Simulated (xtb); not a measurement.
Energy and gradient calculation of CH4AlClS

- system: CH4AlClS
- method: GFN1-xTB (xtb 6.7.1)

The geometry comes from this level: PBE0-D4/def2-TZVP.

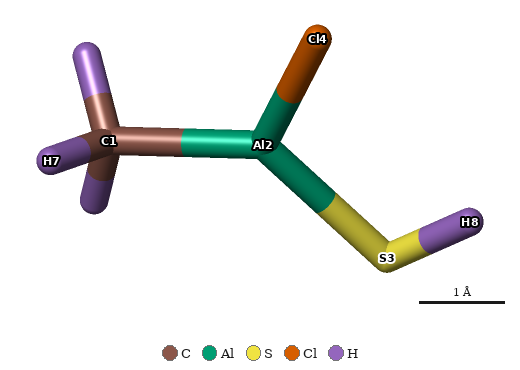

Fig. 1: The input geometry (stick view, seen at an oblique angle; atoms are numbered from 1 in the order of the input). Sticks mark near contacts. Bond lengths as drawn: Al–C 1.93 Å, Al–Cl 2.10 Å, Al–S 2.18 Å, C–H 1.09 Å and H–S 1.34 Å.

**The input (mol.coord)**
```
$coord
     -0.631357498237      2.500485608105     -0.498887696901  c
      0.134170554848     -1.056923821503     -0.185949050663  al
      1.842860916735     -2.633333354666      3.207432151327  s
     -0.659136472269     -3.583865595353     -3.145638107052  cl
     -2.647128355376      2.783188636349     -0.857179770130  h
     -0.123021170713      3.548338744210      1.205078349674  h
      0.388338718611      3.326295924566     -2.095706272210  h
      1.869317082480     -4.992278476036      2.265592650814  h
$end
```

Run on 1 thread of Intel Xeon @ 2.50GHz (Skylake/Cascade Lake), 192 GiB of memory available, shared host.

Command:
```bash
xtb mol.coord --json --grad --gfn1 --parallel 1 | tee run.log
```

**Output**
```
* xtb version 6.7.1
   ID    Z sym.   atoms
    1    6 c      1
    2   13 al     2
    3   16 s      3
    4   17 cl     4
    5    1 h      5-8

           -------------------------------------------------
          |                Calculation Setup                |
           -------------------------------------------------

          program call               : xtb mol.coord --json --grad --gfn1 --parallel 1
          coordinate file            : mol.coord
          omp threads                :                     1

########################################################################
[WARNING] Please study the warnings concerning your input carefully
-1- prog_main_parseArguments: The use of '--gfn1' is discouraged, please use '--gfn 1' next time
########################################################################

           -------------------------------------------------
          |                 G F N 1 - x T B                 |
           -------------------------------------------------

      * Hamiltonian:
        H0-scaling (s, p, d)           1.850000    2.250000    2.000000
        zeta-weighting                 0.000000
      * Dispersion:
        s8                             2.400000
        a1                             0.630000
        a2                             5.000000
        s9                             0.000000
      * Repulsion:
        kExp                           1.500000
        rExp                           1.000000
      * Coulomb:
        alpha                          2.000000
        third order                    atomic
        anisotropic                    false
      * Halogen bond correction:
        rad-scale                      1.300000
        damping                        0.440000

          ...................................................
          :                      SETUP                      :
          :.................................................:
          :  # basis functions                  42          :
          :  # atomic orbitals                  39          :
          :  # shells                           19          :
          :  # electrons                        24          :
          :  # halogen bonds                     1          :
          :  max. iterations                   250          :
          :  Hamiltonian                  GFN1-xTB          :
          :  restarted?                      false          :
          :  GBSA solvation                  false          :
          :  PC potential                    false          :
          :  electronic temp.          300.0000000     K    :
          :  accuracy                    1.0000000          :
          :  -> integral cutoff          0.2500000E+02      :
          :  -> integral neglect         0.1000000E-07      :
          :  -> SCF convergence          0.1000000E-05 Eh   :
          :  -> wf. convergence          0.2000000E-04 e    :
          :  Broyden damping             0.4000000          :
          :  net charge                          0          :
          :  unpaired electrons                  0          :
          ...................................................

 iter      E             dE          RMSdq      gap      omega  full diag
   1    -13.7025990 -0.137026E+02  0.629E+00    4.72       0.0  T
   2    -13.7109564 -0.835736E-02  0.382E+00    5.07       1.0  T
   3    -13.7089827  0.197362E-02  0.801E-01    4.88       1.0  T
   4    -13.7120308 -0.304809E-02  0.106E-01    5.03       1.0  T
   5    -13.7120445 -0.136107E-04  0.279E-02    5.02       1.3  T
   6    -13.7120453 -0.829035E-06  0.113E-03    5.03      31.4  T
   7    -13.7120453 -0.975868E-09  0.517E-04    5.03      68.4  T
   8    -13.7120453 -0.642730E-09  0.230E-04    5.03     154.0  T
   9    -13.7120453 -0.180682E-09  0.289E-05    5.03    1225.5  T
  10    -13.7120453 -0.440714E-11  0.132E-06    5.03   26709.4  T

   *** convergence criteria satisfied after 10 iterations ***

         #    Occupation            Energy/Eh            Energy/eV
      -------------------------------------------------------------
         1        2.0000           -0.9108360             -24.7851
       ...           ...                  ...                  ...
         6        2.0000           -0.5225180             -14.2184
         7        2.0000           -0.5224690             -14.2171
         8        2.0000           -0.4806058             -13.0779
         9        2.0000           -0.4805852             -13.0774
        10        2.0000           -0.4619846             -12.5712
        11        2.0000           -0.4328543             -11.7786
        12        2.0000           -0.4270778             -11.6214 (HOMO)
        13                         -0.2423913              -6.5958 (LUMO)
        14                         -0.1506456              -4.0993
        15                         -0.1314703              -3.5775
        16                         -0.1235723              -3.3626
        17                         -0.0986983              -2.6857
       ...                                ...                  ...
        39                          0.9486930              25.8153
      -------------------------------------------------------------
                  HL-Gap            0.1846866 Eh            5.0256 eV
             Fermi-level           -0.3347346 Eh           -9.1086 eV

 SCC (total)                   0 d,  0 h,  0 min,  0.013 sec
 SCC setup                      ...        0 min,  0.000 sec (  0.756%)
 Dispersion                     ...        0 min,  0.000 sec (  0.254%)
 classical contributions        ...        0 min,  0.000 sec (  0.137%)
 integral evaluation            ...        0 min,  0.003 sec ( 23.659%)
 iterations                     ...        0 min,  0.004 sec ( 30.595%)
 molecular gradient             ...        0 min,  0.005 sec ( 43.233%)
 printout                       ...        0 min,  0.000 sec (  1.272%)

         :::::::::::::::::::::::::::::::::::::::::::::::::::::
         ::                     SUMMARY                     ::
         :::::::::::::::::::::::::::::::::::::::::::::::::::::
         :: total energy             -13.630473553177 Eh    ::
         :: gradient norm              0.023253188445 Eh/a0 ::
         :: HOMO-LUMO gap              5.025577327375 eV    ::
         ::.................................................::
         :: SCC energy               -13.712045285868 Eh    ::
         :: -> electrostatic           0.007597538307 Eh    ::
         :: repulsion energy           0.084435497799 Eh    ::
         :: dispersion energy         -0.002863765108 Eh    ::
         :: halogen bond corr.         0.000000000000 Eh    ::
         :: add. restraining           0.000000000000 Eh    ::
         :: total charge               0.000000000000 e     ::
         :::::::::::::::::::::::::::::::::::::::::::::::::::::

           -------------------------------------------------
          |                Property Printout                |
           -------------------------------------------------

    * Orbital Energies and Occupations

         #    Occupation            Energy/Eh            Energy/eV
      -------------------------------------------------------------
         1        2.0000           -0.9108360             -24.7851
         2        2.0000           -0.8632721             -23.4908
         3        2.0000           -0.6281130             -17.0918
         4        2.0000           -0.5372607             -14.6196
         5        2.0000           -0.5334278             -14.5153
         6        2.0000           -0.5225180             -14.2184
         7        2.0000           -0.5224690             -14.2171
         8        2.0000           -0.4806058             -13.0779
         9        2.0000           -0.4805852             -13.0774
        10        2.0000           -0.4619846             -12.5712
        11        2.0000           -0.4328543             -11.7786
        12        2.0000           -0.4270778             -11.6214 (HOMO)
        13                         -0.2423913              -6.5958 (LUMO)
        14                         -0.1506456              -4.0993
        15                         -0.1314703              -3.5775
        16                         -0.1235723              -3.3626
        17                         -0.0986983              -2.6857
        18                         -0.0811127              -2.2072
        19                         -0.0708005              -1.9266
        20                         -0.0376596              -1.0248
        21                         -0.0375042              -1.0205
        22                         -0.0366496              -0.9973
        23                         -0.0339898              -0.9249
       ...                                ...                  ...
        39                          0.9486930              25.8153
      -------------------------------------------------------------
                  HL-Gap            0.1846866 Eh            5.0256 eV
             Fermi-level           -0.3347346 Eh           -9.1086 eV

  Mulliken/CM5 charges         n(s)   n(p)   n(d)
     1c    -0.19172 -0.30153   1.021  3.171  0.000
     2al    0.30609  0.18683   1.170  0.956  0.568
     3s    -0.21229 -0.25677   1.864  4.358 -0.010
     4cl   -0.22561 -0.18638   1.867  5.365 -0.006
     5h     0.05689  0.11142   0.943  0.000  0.000
     6h     0.05473  0.10929   0.945  0.000  0.000
     7h     0.05693  0.11147   0.943  0.000  0.000
     8h     0.15497  0.22567   0.845  0.000  0.000

Wiberg/Mayer (AO) data.
largest (>0.10) Wiberg bond orders for each atom

 ---------------------------------------------------------------------------
     #   Z sym  total        # sym  WBO       # sym  WBO       # sym  WBO
 ---------------------------------------------------------------------------
     1   6 c    3.952 --     6 h    0.939     2 al   0.936     5 h    0.933
                             7 h    0.933     3 s    0.132
     2  13 al   3.565 --     3 s    1.240     4 cl   1.174     1 c    0.936
     3  16 s    2.356 --     2 al   1.240     8 h    0.918     1 c    0.132
     4  17 cl   1.321 --     2 al   1.174
     5   1 h    0.996 --     1 c    0.933
     6   1 h    0.996 --     1 c    0.939
     7   1 h    0.996 --     1 c    0.933
     8   1 h    0.981 --     3 s    0.918
 ---------------------------------------------------------------------------

Topologies differ in total number of bonds
Writing topology from bond orders to xtbtopo.mol

 dipole moment from electron density (au)
     X       Y       Z
  -0.0546   0.8169   0.2158  total (Debye):    2.152

           -------------------------------------------------
          | TOTAL ENERGY              -13.630473553177 Eh   |
          | GRADIENT NORM               0.023253188445 Eh/α |
          | HOMO-LUMO GAP               5.025577327375 eV   |
           -------------------------------------------------

------------------------------------------------------------------------
------------------------------------------------------------------------
 total:
 *  cpu-time:     0 d,  0 h,  0 min,  0.021 sec
 * ratio c/w:     0.999 speedup
 SCF:
 *  cpu-time:     0 d,  0 h,  0 min,  0.013 sec
 * ratio c/w:     0.999 speedup
```

**Standard error**
```
normal termination of xtb
```

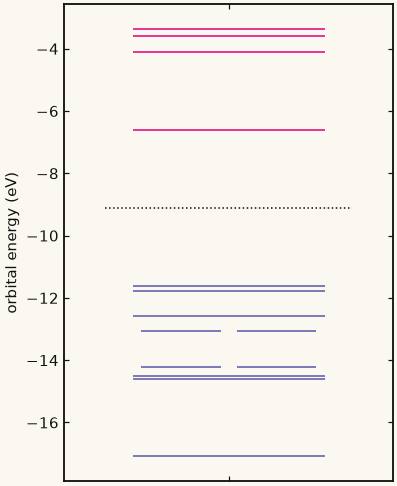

Fig. 2: Orbital energies near the frontier; the dotted line parts filled from empty levels, and levels within 0.02 eV of each other stand side by side. Highest filled −11.62 eV, lowest empty −6.60 eV, 5.02 eV apart.

**Summary**

```tsv
quantity	value
outcome	converged
electrons treated	24
total energy	−13.630474 hartree
dispersion energy	−0.002864 hartree
basis functions	42
largest force	0.770 eV/Å
HOMO	−11.62 eV
LUMO	−6.60 eV
dipole moment	2.15 D
peak memory	0.069 GiB
```
